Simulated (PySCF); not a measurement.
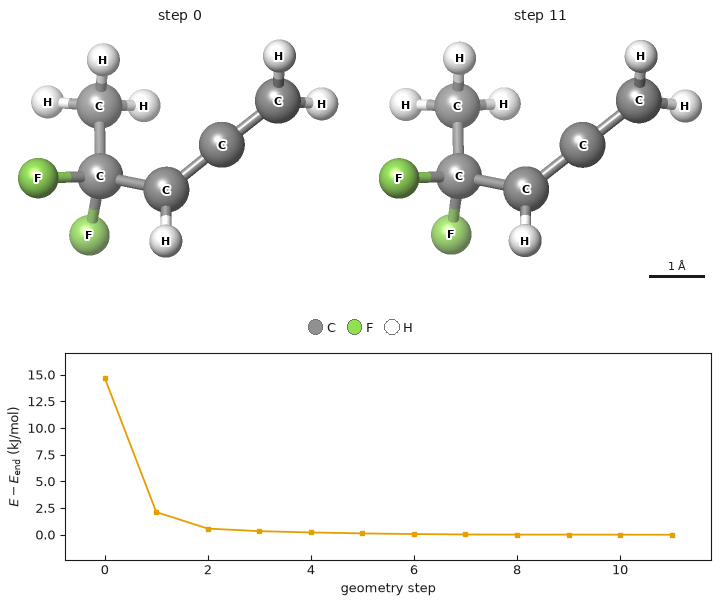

First and last geometry of a relaxation of C5H6F2, with the history of the run. The picture is a ball-and-stick view, seen at a tilt.

The start comes from GFN2-xTB. Its atoms were then displaced at random by about 0.01 Å.

Theory: PBE0-D3(BJ)/def2-SVP geometry optimisation, gas phase in PySCF 2.14.0, density-fitted response routines. 

What do the curves and the structures tell?

Answer. It converged. Over 11 geometry steps the energy falls by 14.7 kJ/mol. The largest move after the best rigid fit is that of an H atom, 0.078 Å. Largest moves by element: H 0.078 Å, C 0.042 Å, F 0.041 Å. Near-neighbour distances that change, for instance: C–H 1.046 → 1.095 Å, C–C 1.457 → 1.504 Å, C–F 1.392 → 1.365 Å, C–C 1.529 → 1.504 Å. Among the angles between lasting bonds that change: C–C–F 111.2° → 107.9°, F–C–F 102.6° → 105.5°, C–C–H 107.5° → 110.2°.

```
step  E − E(0), kJ/mol
   0              0.00
   1            -12.58
   2            -14.13
   3            -14.37
   4            -14.49
   5            -14.58
   6            -14.64
   7            -14.68
   8            -14.69
   9            -14.69
  10            -14.70
  11            -14.71
```

Run time: the PBE0-D3(BJ)/def2-SVP geometry optimisation behind this (13 atoms in its input) needed 73 s (wall time) on one thread of Arm Neoverse V1, with a peak memory of 0.5 GiB. The host was shared with other jobs.
